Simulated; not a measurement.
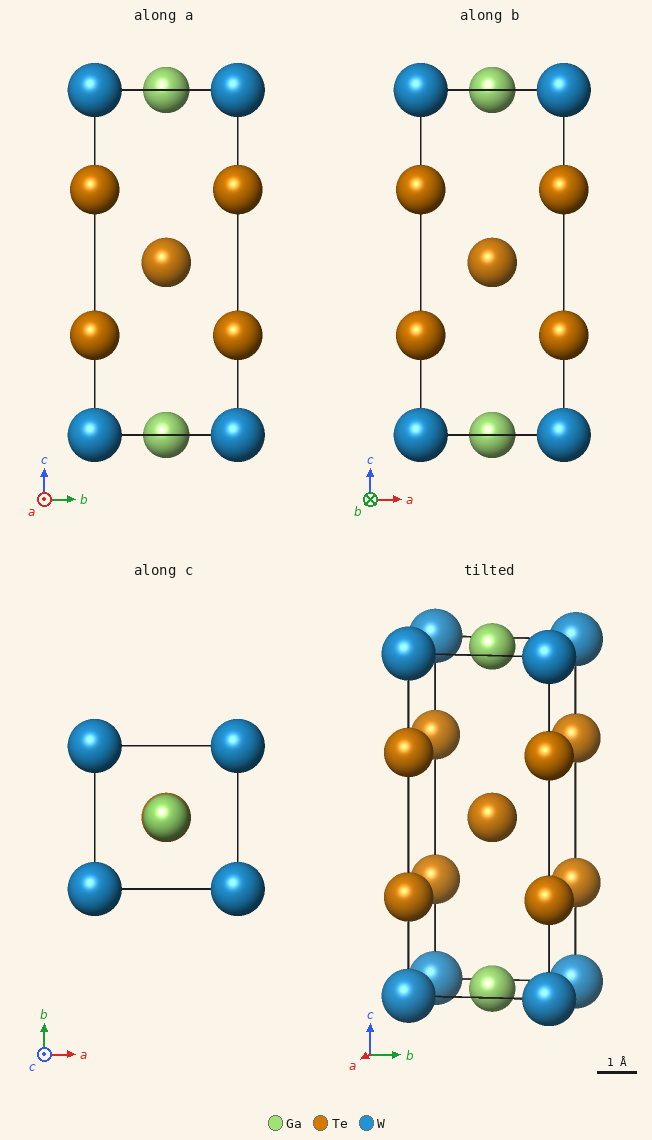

Drawn in the spheres-only manner and seen along the a axis, along the b axis, along the c axis and slightly off an axis. Thin lines show the conventional unit cell, with boundary atoms drawn in all their periodic places.

Lattice parameters: a = 3.754 Å, b = 3.754 Å, c = 9.053 Å, α = 90.00°, β = 90.00°, γ = 90.00°.

> Put the structure into a table of Wyckoff sites, with free fractional coordinates to two decimals.

Space group P4/mmm (No. 123).
| atom | site | x | y | z |
| --- | --- | --- | --- | --- |
| Ga | 1c | 0.50 | 0.50 | 0.00 |
| Te | 2g | 0.00 | 0.00 | 0.29 |
| Te | 1d | 0.50 | 0.50 | 0.50 |
| W | 1a | 0.00 | 0.00 | 0.00 |

It goes back to a random cell made by a generator, so it need not be a real form of the compound. Earlier steps of the study, as a rule a relaxation of our own, may have changed the cell and positions, so they can lie some per cent off the listed ones. An electronic-structure calculation with the program was run on it.

The PBE single point behind this (10 atoms in its input) needed 26 s of wall time on one thread of Arm Neoverse V1, with a peak memory of 0.7 GiB. The host was shared with other jobs. The program was a development build.
